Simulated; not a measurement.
# Run report: Ac12HCl, molecular dynamics (part 3 of 3)

Continued. System: Ac12HCl (slab, 14 atoms in the cell). Method: DFT PBEsol, scalar-relativistic, plane waves, PAW, no spin polarisation; cutoff 600 eV, 2×2×1 k-mesh, Fermi–Dirac smearing of 0.1 eV. One setting was made poor on purpose. The input holds or restrains some coordinates. It belongs to a series of runs on one base structure; here: dynamics from the start.

Geometry of the input (Å; fractional positions):
```
7.5095  0.0000  0.0000
3.7547  6.5034  0.0000
0.0000  0.0000  20.1315
Ac 0.1667  0.1667  0.0497
Ac 0.6667  0.1667  0.0497
Ac 0.1667  0.6667  0.0497
Ac 0.6667  0.6667  0.0497
Ac -0.1625  0.3352  0.1988
Ac 0.3352  0.3287  0.2008
Ac -0.1706  0.8366  0.2177
Ac 0.3289  0.8329  0.1984
Ac 0.0380  -0.0294  0.3640
Ac 0.5002  0.0380  0.3750
Ac -0.0246  0.4929  0.3639
Ac 0.5035  0.5005  0.3414
Cl 0.5690  0.1013  0.5282
H  0.4899  0.0139  0.5649
```

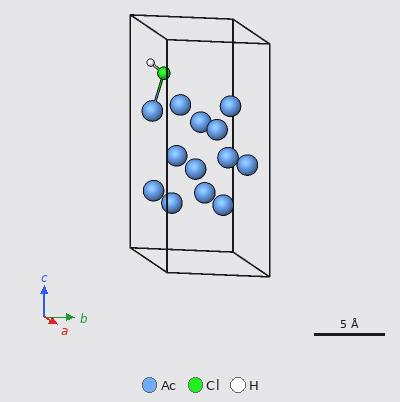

Fig. 1: The geometry at step 77 of the log (ball-and-stick view of the cell of the calculation, with the vacuum cut short, seen slightly off an axis).

Trajectory as extended XYZ, continued
```
14
Lattice="7.5095 0.0000 0.0000 3.7547 6.5034 0.0000 0.0000 0.0000 20.1315" Properties=species:S:1:pos:R:3:forces:R:3 step=26 time_fs=13.0 energy=-191372.37360 temperature=692.7
Ac    1.8774    1.0839    1.0000    0.0036   0.0284  -0.2997
Ac    5.6321    1.0839    1.0000    0.0303  -0.1468   0.0327
Ac    3.7547    4.3356    1.0000   -0.1666   0.0578   0.0341
Ac    7.5095    4.3356    1.0000    0.1196   0.0823   0.0167
Ac    0.0501    2.1794    3.9727   -0.0967   0.0357   0.0639
Ac    3.7203    2.1554    4.0080    0.1257   0.0152   0.1048
Ac    1.8507    5.4637    4.3680    0.0149   0.0068  -0.0138
Ac    5.5937    5.4220    3.9868    0.0151  -0.0768   0.0555
Ac    0.1857   -0.2180    7.3308   -0.0010   0.1179   0.0291
Ac    3.9393    0.2259    7.5539   -0.1273   0.0217  -0.0571
Ac    1.6973    3.2045    7.2765   -0.0341  -0.0609   0.0096
Ac    5.6622    3.2712    6.8638    0.0650  -0.1165  -0.0194
Cl    4.6819    0.6999   10.5822    0.0510  -0.0113   0.2007
H     4.1190   -0.0122   11.5422    0.0007   0.0465  -0.1569
14
Lattice="7.5095 0.0000 0.0000 3.7547 6.5034 0.0000 0.0000 0.0000 20.1315" Properties=species:S:1:pos:R:3:forces:R:3 step=34 time_fs=17.0 energy=-191372.34474 temperature=682.9
Ac    1.8774    1.0839    1.0000    0.0033   0.0259  -0.3261
Ac    5.6321    1.0839    1.0000    0.0328  -0.1532   0.0184
Ac    3.7547    4.3356    1.0000   -0.1751   0.0664   0.0190
Ac    7.5095    4.3356    1.0000    0.1216   0.0856   0.0057
Ac    0.0536    2.1793    3.9639   -0.1315   0.0490   0.0895
Ac    3.7109    2.1609    3.9973    0.1683   0.0187   0.1398
Ac    1.8479    5.4708    4.3636    0.0174   0.0088  -0.0138
Ac    5.5926    5.4235    3.9847    0.0231  -0.0995   0.0711
Ac    0.1891   -0.2261    7.3317    0.0093   0.1493   0.0283
Ac    3.9517    0.2194    7.5554   -0.1693   0.0210  -0.1100
Ac    1.7071    3.2041    7.2612   -0.0444  -0.0768   0.0104
Ac    5.6628    3.2760    6.8608    0.0850  -0.1461  -0.0378
Cl    4.6907    0.7121   10.5684    0.4149   0.5670  -0.4428
H     4.2577   -0.0157   11.5327   -0.3552  -0.5161   0.5483
14
Lattice="7.5095 0.0000 0.0000 3.7547 6.5034 0.0000 0.0000 0.0000 20.1315" Properties=species:S:1:pos:R:3:forces:R:3 step=43 time_fs=21.5 energy=-191372.32532 temperature=686.8
Ac    1.8774    1.0839    1.0000    0.0027   0.0237  -0.3573
Ac    5.6321    1.0839    1.0000    0.0358  -0.1603   0.0032
Ac    3.7547    4.3356    1.0000   -0.1846   0.0770   0.0010
Ac    7.5095    4.3356    1.0000    0.1227   0.0898  -0.0067
Ac    0.0575    2.1793    3.9539   -0.1639   0.0600   0.1183
Ac    3.7003    2.1673    3.9851    0.2101   0.0223   0.1760
Ac    1.8447    5.4789    4.3586    0.0235   0.0115  -0.0171
Ac    5.5914    5.4251    3.9823    0.0297  -0.1261   0.0851
Ac    0.1930   -0.2353    7.3328    0.0119   0.1929   0.0397
Ac    3.9657    0.2120    7.5569   -0.1969   0.0316  -0.0777
Ac    1.7181    3.2036    7.2439   -0.0544  -0.0999   0.0184
Ac    5.6635    3.2814    6.8574    0.1034  -0.1817  -0.0370
Cl    4.7023    0.7280   10.5514   -0.0321  -0.3109   0.6407
H     4.3680   -0.0821   11.5810    0.0921   0.3700  -0.5866
14
Lattice="7.5095 0.0000 0.0000 3.7547 6.5034 0.0000 0.0000 0.0000 20.1315" Properties=species:S:1:pos:R:3:forces:R:3 step=51 time_fs=25.5 energy=-191372.31517 temperature=699.5
Ac    1.8774    1.0839    1.0000    0.0026   0.0214  -0.3853
Ac    5.6321    1.0839    1.0000    0.0380  -0.1669  -0.0104
Ac    3.7547    4.3356    1.0000   -0.1925   0.0860  -0.0147
Ac    7.5095    4.3356    1.0000    0.1247   0.0926  -0.0188
Ac    0.0610    2.1793    3.9449   -0.1978   0.0728   0.1432
Ac    3.6908    2.1730    3.9743    0.2513   0.0248   0.2097
Ac    1.8418    5.4863    4.3540    0.0261   0.0119  -0.0176
Ac    5.5903    5.4264    3.9801    0.0365  -0.1462   0.0995
Ac    0.1965   -0.2435    7.3338    0.0198   0.2239   0.0384
Ac    3.9783    0.2054    7.5582   -0.2270   0.0391  -0.1054
Ac    1.7281    3.2031    7.2283   -0.0633  -0.1144   0.0217
Ac    5.6643    3.2861    6.8543    0.1245  -0.2119  -0.0495
Cl    4.7130    0.7415   10.5385    0.0534  -0.1802   0.5107
H     4.4727   -0.1007   11.5532    0.0035   0.2472  -0.4216
14
Lattice="7.5095 0.0000 0.0000 3.7547 6.5034 0.0000 0.0000 0.0000 20.1315" Properties=species:S:1:pos:R:3:forces:R:3 step=60 time_fs=30.0 energy=-191372.28530 temperature=701.1
Ac    1.8774    1.0839    1.0000    0.0029   0.0185  -0.4167
Ac    5.6321    1.0839    1.0000    0.0400  -0.1746  -0.0264
Ac    3.7547    4.3356    1.0000   -0.2008   0.0957  -0.0320
Ac    7.5095    4.3356    1.0000    0.1277   0.0949  -0.0333
Ac    0.0647    2.1793    3.9348   -0.2396   0.0890   0.1710
Ac    3.6803    2.1796    3.9622    0.3002   0.0273   0.2472
Ac    1.8386    5.4947    4.3488    0.0273   0.0097  -0.0171
Ac    5.5891    5.4279    3.9778    0.0447  -0.1658   0.1176
Ac    0.2006   -0.2526    7.3350    0.0297   0.2532   0.0298
Ac    3.9924    0.1978    7.5596   -0.2617   0.0471  -0.1676
Ac    1.7394    3.2024    7.2104   -0.0740  -0.1234   0.0228
Ac    5.6652    3.2914    6.8507    0.1530  -0.2453  -0.0721
Cl    4.7255    0.7565   10.5257    0.2293   0.7597  -0.4373
H     4.5896   -0.0990   11.4684   -0.1788  -0.6861   0.6140
14
Lattice="7.5095 0.0000 0.0000 3.7547 6.5034 0.0000 0.0000 0.0000 20.1315" Properties=species:S:1:pos:R:3:forces:R:3 step=69 time_fs=34.5 energy=-191372.27430 temperature=714.6
Ac    1.8774    1.0839    1.0000    0.0034   0.0159  -0.4504
Ac    5.6321    1.0839    1.0000    0.0424  -0.1818  -0.0408
Ac    3.7547    4.3356    1.0000   -0.2094   0.1066  -0.0509
Ac    7.5095    4.3356    1.0000    0.1290   0.0982  -0.0478
Ac    0.0683    2.1795    3.9247   -0.2726   0.1005   0.1982
Ac    3.6698    2.1863    3.9500    0.3412   0.0288   0.2827
Ac    1.8353    5.5032    4.3435    0.0333   0.0096  -0.0203
Ac    5.5879    5.4292    3.9755    0.0498  -0.1855   0.1312
Ac    0.2047   -0.2617    7.3362    0.0342   0.2911   0.0333
Ac    4.0065    0.1901    7.5609   -0.2796   0.0756  -0.1241
Ac    1.7508    3.2016    7.1923   -0.0801  -0.1448   0.0333
Ac    5.6663    3.2965    6.8470    0.1727  -0.2805  -0.0677
Cl    4.7393    0.7748   10.5116    0.0820  -0.2930   0.5638
H     4.6807   -0.1843   11.4522   -0.0463   0.3595  -0.4406
14
Lattice="7.5095 0.0000 0.0000 3.7547 6.5034 0.0000 0.0000 0.0000 20.1315" Properties=species:S:1:pos:R:3:forces:R:3 step=77 time_fs=38.5 energy=-191372.25393 temperature=714.0
Ac    1.8774    1.0839    1.0000    0.0043   0.0131  -0.4796
Ac    5.6321    1.0839    1.0000    0.0441  -0.1882  -0.0543
Ac    3.7547    4.3356    1.0000   -0.2165   0.1153  -0.0674
Ac    7.5095    4.3356    1.0000    0.1306   0.1004  -0.0618
Ac    0.0714    2.1797    3.9157   -0.3056   0.1126   0.2217
Ac    3.6606    2.1923    3.9392    0.3799   0.0303   0.3132
Ac    1.8324    5.5109    4.3387    0.0369   0.0073  -0.0216
Ac    5.5869    5.4303    3.9736    0.0558  -0.2001   0.1472
Ac    0.2085   -0.2696    7.3374    0.0396   0.3189   0.0290
Ac    4.0190    0.1833    7.5619   -0.3010   0.0994  -0.1243
Ac    1.7611    3.2007    7.1760   -0.0880  -0.1572   0.0392
Ac    5.6674    3.3009    6.8436    0.1954  -0.3111  -0.0740
Cl    4.7522    0.7904   10.5009    0.0872  -0.3938   0.5917
H     4.7523   -0.2245   11.3887   -0.0627   0.4529  -0.4590
14
Lattice="7.5095 0.0000 0.0000 3.7547 6.5034 0.0000 0.0000 0.0000 20.1315" Properties=species:S:1:pos:R:3:forces:R:3 step=86 time_fs=43.0 energy=-191372.22737 temperature=705.3
Ac    1.8774    1.0839    1.0000    0.0062   0.0090  -0.5103
Ac    5.6321    1.0839    1.0000    0.0447  -0.1952  -0.0710
Ac    3.7547    4.3356    1.0000   -0.2236   0.1234  -0.0850
Ac    7.5095    4.3356    1.0000    0.1330   0.1025  -0.0780
Ac    0.0746    2.1800    3.9057   -0.3468   0.1279   0.2479
Ac    3.6504    2.1992    3.9273    0.4260   0.0335   0.3442
Ac    1.8291    5.5197    4.3333    0.0380   0.0022  -0.0218
Ac    5.5857    5.4313    3.9715    0.0652  -0.2138   0.1697
Ac    0.2128   -0.2784    7.3387    0.0449   0.3427   0.0166
Ac    4.0330    0.1756    7.5630   -0.3343   0.1184  -0.1866
Ac    1.7727    3.1997    7.1575   -0.1015  -0.1584   0.0412
Ac    5.6689    3.3056    6.8397    0.2290  -0.3446  -0.0955
Cl    4.7673    0.8070   10.4913    0.0285   0.8289  -0.2908
H     4.8235   -0.2168   11.2555   -0.0093  -0.7764   0.5192
14
Lattice="7.5095 0.0000 0.0000 3.7547 6.5034 0.0000 0.0000 0.0000 20.1315" Properties=species:S:1:pos:R:3:forces:R:3 step=94 time_fs=47.0 energy=-191372.22114 temperature=707.1
Ac    1.8774    1.0839    1.0000    0.0078   0.0055  -0.5394
Ac    5.6321    1.0839    1.0000    0.0466  -0.2006  -0.0841
Ac    3.7547    4.3356    1.0000   -0.2304   0.1313  -0.1030
Ac    7.5095    4.3356    1.0000    0.1336   0.1045  -0.0931
Ac    0.0772    2.1804    3.8969   -0.3764   0.1377   0.2695
Ac    3.6417    2.2054    3.9168    0.4601   0.0345   0.3725
Ac    1.8262    5.5275    4.3284    0.0430   0.0001  -0.0233
Ac    5.5848    5.4321    3.9697    0.0717  -0.2242   0.1871
Ac    0.2166   -0.2860    7.3398    0.0492   0.3685   0.0125
Ac    4.0453    0.1688    7.5639   -0.3501   0.1527  -0.1470
Ac    1.7829    3.1986    7.1410   -0.1089  -0.1732   0.0508
Ac    5.6703    3.3096    6.8361    0.2491  -0.3733  -0.0908
Cl    4.7810    0.8245   10.4822    0.0616  -0.1509   0.3323
H     4.8834   -0.2926   11.1880   -0.0568   0.1874  -0.1440
14
Lattice="7.5095 0.0000 0.0000 3.7547 6.5034 0.0000 0.0000 0.0000 20.1315" Properties=species:S:1:pos:R:3:forces:R:3 step=103 time_fs=51.5 energy=-191372.18162 temperature=683.6
Ac    1.8774    1.0839    1.0000    0.0101   0.0009  -0.5706
Ac    5.6321    1.0839    1.0000    0.0484  -0.2062  -0.0995
Ac    3.7547    4.3356    1.0000   -0.2372   0.1384  -0.1231
Ac    7.5095    4.3356    1.0000    0.1339   0.1069  -0.1108
Ac    0.0799    2.1809    3.8872   -0.4089   0.1480   0.2929
Ac    3.6322    2.2125    3.9053    0.4970   0.0368   0.4012
Ac    1.8229    5.5363    4.3228    0.0473  -0.0029  -0.0244
Ac    5.5837    5.4328    3.9679    0.0811  -0.2341   0.2090
Ac    0.2211   -0.2943    7.3412    0.0521   0.3941   0.0064
Ac    4.0589    0.1613    7.5647   -0.3693   0.1839  -0.1113
Ac    1.7945    3.1972    7.1224   -0.1205  -0.1840   0.0619
Ac    5.6721    3.3138    6.8320    0.2740  -0.4026  -0.0876
Cl    4.7967    0.8436   10.4734    0.0958  -0.6351   0.5135
H     4.9403   -0.3504   11.0930   -0.1038   0.6559  -0.3577
14
Lattice="7.5095 0.0000 0.0000 3.7547 6.5034 0.0000 0.0000 0.0000 20.1315" Properties=species:S:1:pos:R:3:forces:R:3 step=111 time_fs=55.5 energy=-191372.16426 temperature=680.8
Ac    1.8774    1.0839    1.0000    0.0131  -0.0041  -0.5953
Ac    5.6321    1.0839    1.0000    0.0468  -0.2118  -0.1140
Ac    3.7547    4.3356    1.0000   -0.2416   0.1436  -0.1384
Ac    7.5095    4.3356    1.0000    0.1345   0.1101  -0.1255
Ac    0.0820    2.1815    3.8787   -0.4379   0.1580   0.3142
Ac    3.6240    2.2188    3.8953    0.5314   0.0400   0.4200
Ac    1.8200    5.5443    4.3178    0.0471  -0.0076  -0.0245
Ac    5.5829    5.4332    3.9664    0.0911  -0.2431   0.2292
Ac    0.2250   -0.3014    7.3424    0.0506   0.4127  -0.0026
Ac    4.0707    0.1547    7.5654   -0.4032   0.1967  -0.1752
Ac    1.8047    3.1959    7.1058   -0.1359  -0.1782   0.0680
Ac    5.6740    3.3172    6.8283    0.3061  -0.4282  -0.1013
Cl    4.8112    0.8584   10.4676   -0.0836   0.6624  -0.0126
H     4.9775   -0.3187   10.9601    0.0816  -0.6503   0.2579
14
Lattice="7.5095 0.0000 0.0000 3.7547 6.5034 0.0000 0.0000 0.0000 20.1315" Properties=species:S:1:pos:R:3:forces:R:3 step=120 time_fs=60.0 energy=-191372.14905 temperature=687.5
Ac    1.8774    1.0839    1.0000    0.0166  -0.0099  -0.6236
Ac    5.6321    1.0839    1.0000    0.0474  -0.2166  -0.1296
Ac    3.7547    4.3356    1.0000   -0.2465   0.1482  -0.1585
Ac    7.5095    4.3356    1.0000    0.1334   0.1135  -0.1438
Ac    0.0840    2.1823    3.8693   -0.4646   0.1650   0.3350
Ac    3.6152    2.2260    3.8843    0.5632   0.0429   0.4423
Ac    1.8168    5.5532    4.3121    0.0499  -0.0104  -0.0253
Ac    5.5819    5.4336    3.9649    0.1022  -0.2503   0.2504
Ac    0.2296   -0.3092    7.3438    0.0458   0.4338  -0.0054
Ac    4.0839    0.1473    7.5661   -0.4173   0.2168  -0.1258
Ac    1.8162    3.1942    7.0870   -0.1506  -0.1784   0.0843
Ac    5.6763    3.3208    6.8239    0.3311  -0.4514  -0.0916
Cl    4.8274    0.8778   10.4615   -0.0145  -0.0248   0.2380
H     5.0308   -0.3697   10.8396    0.0037   0.0216  -0.0464
```

Key numbers

| quantity | value |
| --- | --- |
| outcome | finished |
| mean temperature over the second half | 700 K |
| trajectory | 120 steps, 60 fs |
| ensemble | nvt_nose_hoover |
| temperature in the input | 700.0 K |
| time step | 0.5 fs |
| electrons treated | 260 |
| potential energy (free energy of the electrons) (last step) | −191372.1490 eV |
| Fermi energy (last step) | 5.726 eV |
| largest force (length of the vector) (last step), held atoms and coordinates included | 0.717 eV/Å |
| wall time | 21 min (CPU time 77 min) |
| peak memory | 6.6 GiB |

A deliberately poor setting: short tau. The input asks for low accuracy. Spin–orbit coupling is left out, which matters for Ac. So short a trajectory is not equilibrated.

Hardware: 4 threads of Intel Xeon Platinum 8488C (Sapphire Rapids). The host was shared, and the program was a development build.
